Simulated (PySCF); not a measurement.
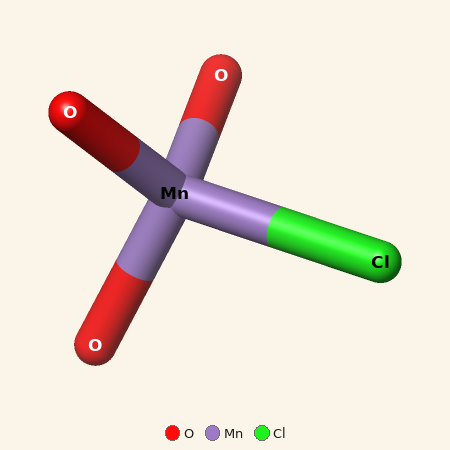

The species is neutral and a spin singlet. Computed geometry: GFN2-xTB optimisation. No frequency run is at hand to confirm it as a minimum. Method: CAM-B3LYP/def2-SVPD, gas phase (PySCF 2.14.0). Excitations: vertical, linear response.

What does the calculation give?

The species is MnClO₃ (`[O]=[Mn](=[O])(=[O])[Cl]`).
- dipole moment: 0.54 D
- HOMO energy (Kohn–Sham orbital): −11.33 eV
- LUMO energy (Kohn–Sham orbital): −3.93 eV
- HOMO–LUMO gap: 7.41 eV
- mean static polarisability: 51.3 bohr³
- lowest vertical singlet excitation: 2.85 eV
- its oscillator strength: 0.000
- brightest of the 8 lowest singlets: 3.51 eV
- its oscillator strength: 0.02

The geometry is semi-empirical. Around Mn such bond lengths and angles can be off by a tenth of an ångström or more and by several degrees, and values that hang on the shape move with them.

Timing: the TDDFT CAM-B3LYP/def2-SVPD run behind this (5 atoms in its input) needed 22 s of wall time on one thread (processor not recorded).
